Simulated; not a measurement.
**BLYP/STO-3G run of SF2 (sulfur difluoride)**

Aim: the electronic atomisation energy of SF2 (sulfur difluoride) at BLYP/STO-3G, from 3 runs. 

The calculation is run with an electronic-structure code.

33 further runs of the same task are left out: 8 that didn't finish, 25 set aside as unsound or not needed.

### Step 1. The system as given

SF2 has 3 atoms, charge 0, and is taken as a singlet. As SMILES, `FSF`. The coordinates come from a GFN2-xTB relaxation.

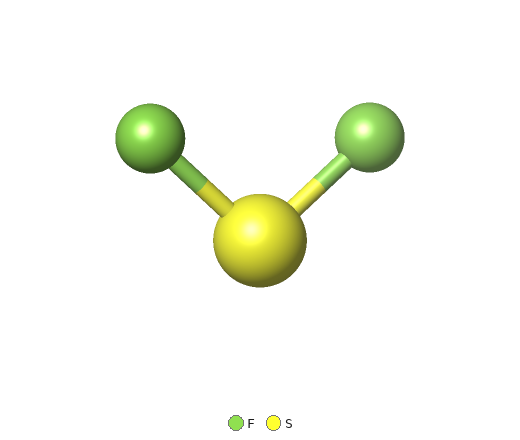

The structure, seen from a chosen angle (fluorine green, sulfur yellow).

### Step 2. The energy at BLYP/STO-3G

Input file run.yaml:

```yaml
crystal:
  periodic: [false, false, false]
  atoms:
    - symbol: F
      position_ang: [0.454740, 1.131520, 0.375070]
    - symbol: S
      position_ang: [-0.626960, 0.131720, -0.328340]
    - symbol: F
      position_ang: [0.172220, -1.263230, -0.046730]
basis:
  gaussian: {orbitals: STO-3G}
accuracy: high
hamiltonian: {xc: {name: BLYP}}
```

On the command line:

```bash
$ dft run run.yaml --threads 1 --pin off --max-ram 2610MiB --events-out events.jsonl --progress --plain --runs-dir runs
```

Standard output:

```text
Warning: RAYON_NUM_THREADS=1 ignored (pool sized by the plan → 1); use --threads N
Functional definition: BLYP
  name "BLYP"
  parameter beta = 0.0042
  parameter a = 0.04918
  parameter b = 0.132
  parameter c = 0.2533
  parameter d = 0.349
  exchange = b88_x(beta = beta)
  correlation = lyp_c(a = a, b = b, c = c, d = d)
334 factors; integrals over basis functions are off by at most 3.5e-8 eV
mean field evaluation 1: about -16064.3949 eV, gradient 1.3e1 eV
mean field evaluation 2: about -16063.4879 eV, gradient 2.1e1 eV
mean field evaluation 4: about -16065.1476 eV, gradient 5.7e-2 eV
mean field evaluation 8: about -16065.1258 eV, gradient 1.8e-4 eV
mean field evaluation 16: about -16065.1258 eV, gradient 1.8e-8 eV
mean field -16065.12577277 eV, -590.3824828160 hartree, gradient 1.8e-8 eV, S^2 0.000000; 0 other end points of the search recorded, 0 dependent functions left out
reference -16065.12579515 eV, -590.3824836383 hartree; 17, 17 occupied and 2, 2 virtual orbitals, 334 factors
Total energy: -16065.12579515 eV, -590.3824836383 hartree
```

Run time: 0.82 s. Hardware: 1 thread of Arm Neoverse V1, shared host.

### Step 3. The F atom at the same level

Input file job.yaml:

```yaml
crystal:
  periodic: [false, false, false]
  atoms:
    - {symbol: F, position_ang: [0.000000, 0.000000, 0.000000]}
basis:
  gaussian:
    orbitals: STO-3G
magnetization:
  spin_polarized: true
  initial_magnetization: 1
hamiltonian:
  xc: {name: BLYP}
accuracy: high
```

Run the same way, it converges to -98.23564 Eh (log not shown).

### Step 4. The S atom

Input file in.yaml:

```yaml
crystal:
  periodic: [false, false, false]
  atoms:
    - {symbol: S, position_ang: [0.000000, 0.000000, 0.000000]}
basis:
  gaussian: {orbitals: STO-3G}
accuracy: high
hamiltonian: {xc: {name: BLYP}}
magnetization: {spin_polarized: true, initial_magnetization: 2}
```

Run the same way, it converges to -393.62799 Eh (log not shown).

### Step 5. Outcome

At BLYP/STO-3G:

```
                     quantity          value
       molecule: total energy  -590.38248 Eh
         F atom: total energy   -98.23564 Eh
                 F atom: ⟨S²⟩          0.750
         S atom: total energy  -393.62799 Eh
                 S atom: ⟨S²⟩          2.000
electronic atomisation energy       7.707 eV
```

**Reading.** Taking the molecule apart into free atoms costs 7.71 eV (744 kJ/mol), before zero-point energy and without spin-orbit coupling. In a minimal basis such a difference can be off by several eV, whatever the method.
